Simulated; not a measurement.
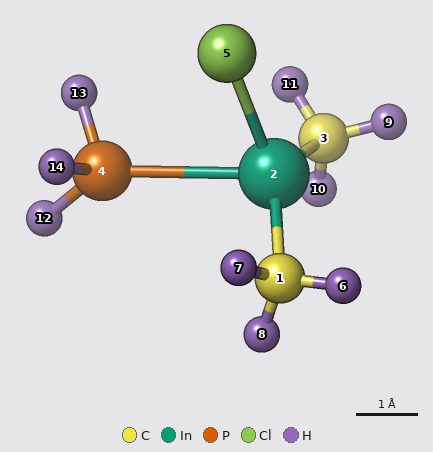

This is the input geometry for a relaxation of C₂H₉ClInP. The picture is a ball-and-stick view, seen from a free direction.

The start comes from PBE-D4/def2-SVP.

Theory: RKS PBE0-D4/def2-TZVP.

Input file:
```yaml
crystal:
  periodic: [false, false, false]
  atoms:
    - {symbol: C, position_ang: [-1.997464, 1.255022, 0.196402]}
    - {symbol: In, position_ang: [0.115049, 0.758641, 0.118060]}
    - {symbol: C, position_ang: [1.754974, 0.508857, 1.519089]}
    - {symbol: P, position_ang: [-0.016122, -1.866954, -1.041335]}
    - {symbol: Cl, position_ang: [0.984899, 1.112202, -2.144470]}
    - {symbol: H, position_ang: [-2.125788, 2.291234, 0.566899]}
    - {symbol: H, position_ang: [-2.422242, 1.180378, -0.822810]}
    - {symbol: H, position_ang: [-2.531904, 0.562810, 0.876668]}
    - {symbol: H, position_ang: [2.093523, 1.503595, 1.869819]}
    - {symbol: H, position_ang: [1.436909, -0.091914, 2.393261]}
    - {symbol: H, position_ang: [2.595181, 0.005931, 1.003889]}
    - {symbol: H, position_ang: [-0.427455, -3.188476, -0.645682]}
    - {symbol: H, position_ang: [1.255064, -2.234107, -1.581200]}
    - {symbol: H, position_ang: [-0.727524, -1.826320, -2.279991]}
basis:
  gaussian: {orbitals: def2-TZVP}
hamiltonian: {xc: pbe0, dispersion: d4}
relax: {f_tol: 0.005, max_steps: 150}
```

Run as
```bash
dft run in.yaml --threads 4 --pin off --events-out ev --progress --plain --max-ram 11315MiB
```

Predict the outcome.

After 13 accepted moves (14 points after the start) the energy has fallen by 1.47 kcal/mol. Largest force component: 0.52 eV/Å at the start, 0.00046 eV/Å at the end. The line search rejected the trial step at point 5 of the run, counted from 0. The forces were under the threshold at step 7 (counted from 0), but the run went on from there. The atom that moves furthest after the best rigid fit is H9 (0.11 Å). By element the largest moves are H 0.11 Å, Cl 0.07 Å, In 0.04 Å, C 0.04 Å, P 0.02 Å. Among the contacts that change: In2–P4 2.873 → 2.822 Å, In2–Cl5 2.450 → 2.418 Å, C1–In2 2.171 → 2.144 Å, P4–H12 1.439 → 1.416 Å. Bond angles that change, for instance: In2–P4–H12 137.8° → 134.5°, P4–In2–Cl5 77.0° → 79.3°.

Final geometry:

```xyz
14

C    -1.9660    1.2434    0.1953
In    0.1109    0.7187    0.1017
C     1.7241    0.4910    1.4958
P    -0.0077   -1.8549   -1.0510
Cl    0.9825    1.1745   -2.1074
H    -2.0695    2.2915    0.4805
H    -2.4151    1.1045   -0.7881
H    -2.4946    0.6309    0.9271
H     1.9961    1.4642    1.9074
H     1.4439   -0.1678    2.3188
H     2.5897    0.0784    0.9776
H    -0.4279   -3.1274   -0.5950
H     1.2446   -2.2387   -1.5700
H    -0.7242   -1.8373   -2.2640
```

After the run, drawn alike:

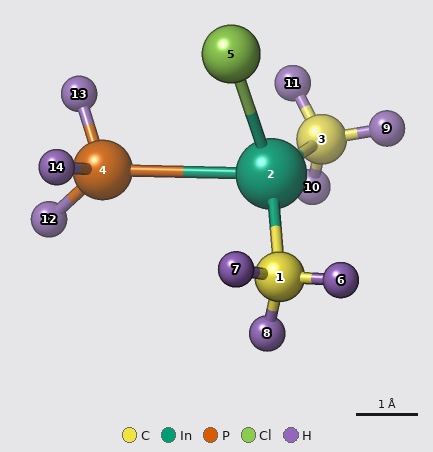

Timing: the PBE0-D4/def2-TZVP relaxation behind this (14 atoms in its input) took 1.8 min of wall time on 4 threads of Arm Neoverse V1. The host was shared, so the time is rough. The program was a development build.
